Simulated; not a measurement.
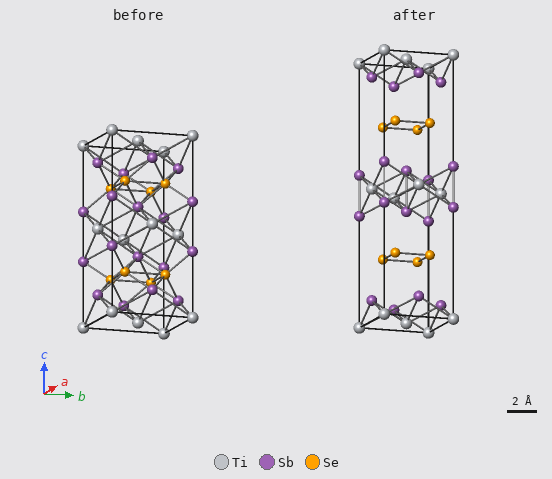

The structure of crystalline TiSb$_{2}$Se$_{2}$ (a generated structure, set up in Fmmm) (coarse preliminary run) before (left) and after (right) a relaxation, at one scale.

The picture is a ball-and-stick view of the conventional cell (4 times the calculation's cell), seen from a free direction. Lengths and directions refer to the drawn axes.

These are results of an electronic-structure code, DFT PBE, scalar-relativistic, plane waves, PAW, not measurements.

Input
```yaml
crystal:
  lattice:
    - [0.0, 3.02930315, 6.57659746]
    - [2.99859908, 0.0, 6.57659746]
    - [2.99859908, 3.02930315, 0.0]
  atoms:
    - { symbol: Ti, position: [0.0, 0.0, 0.0], spin: 1.0 }
    - { symbol: Sb, position: [0.36320001, 0.36320001, 0.63679999] }
    - { symbol: Sb, position: [0.63679999, 0.63679999, 0.36320001] }
    - { symbol: Se, position: [0.75, 0.75, 0.75] }
    - { symbol: Se, position: [0.25, 0.25, 0.25] }
basis:
  ecutwfc: 420
kpoints:
  mp_grid: { grid: [4, 4, 4] }
hamiltonian:
  xc: pbe
scf:
  occupations: { method: gaussian, width: 0.1 }
  lower_state_search: "off"
output:
  forces: true
  stress: true
  eigenvalues: true
  populations: true
magnetization:
  spin_polarized: true
relax:
  adjacent_minimum: "off"
  f_tol: 0.04
  max_steps: 70
  cell: { stress_tol: 0.4 }
```

Run as
```bash
dft run input.yaml --threads 1 --pin off --max-ram 2560MiB --backend cpu --events-out ev --progress --plain --runs-dir out
```

What changed between the two?

Answer. After 14 accepted moves (16 points after the start) the energy has fallen by 5.161 eV per cell of the calculation. Largest force component: 3.9 eV/Å at the start, 0.025 eV/Å at the end. The pressure goes from 15.74 to −0.07 GPa. The SCF was repeated twice at an unchanged geometry on a basis and grid sized afresh for the cell, which shifted the energy by 0.230 eV per cell of the calculation at most. The largest moves relative to the cell, 1.14 Å, are those of Sb2 and Sb3. Sb3 goes along −c. Ti and Se stay in place. The drawn cell changes as follows: a 5.997 → 5.200 Å (−13.3 %), b 6.059 → 5.199 Å (−14.2 %), c 13.153 → 19.090 Å (+45.1 %); the volume changes by +8.0 %. Near-neighbour distances that change, for instance: Sb2–Se4 2.600 → 3.774 Å, Sb2–Sb3 3.599 → 2.953 Å, Ti1–Sb2 3.523 → 2.990 Å, Ti1–Sb2 (another image) 3.497 → 2.990 Å. Bonds break, among them: Sb2–Se4 (2.60 → 3.77 Å), Sb2–Se5 (2.60 → 3.77 Å), Sb3–Se4 (2.60 → 3.77 Å), Sb3–Se5 (2.60 → 3.77 Å). Bond angles that change, for instance: Ti1–Sb2–Ti1 118.1° → 120.8°, Ti1–Sb2–Ti1 118.6° → 120.8°. The space group (tolerance 0.01 Å) goes from Fmmm (No. 69) to I4/mmm (No. 139). The program noted that the starting moments weren't kept. The run may lie on a higher electronic state than the lowest, so the end point isn't shown to be the ground-state structure. Cost: 12 min on 1 thread of Intel(R) Xeon(R) Processor @ 2.50GHz (Skylake/Cascade Lake), with other jobs on the host, peak memory 0.63 GiB.
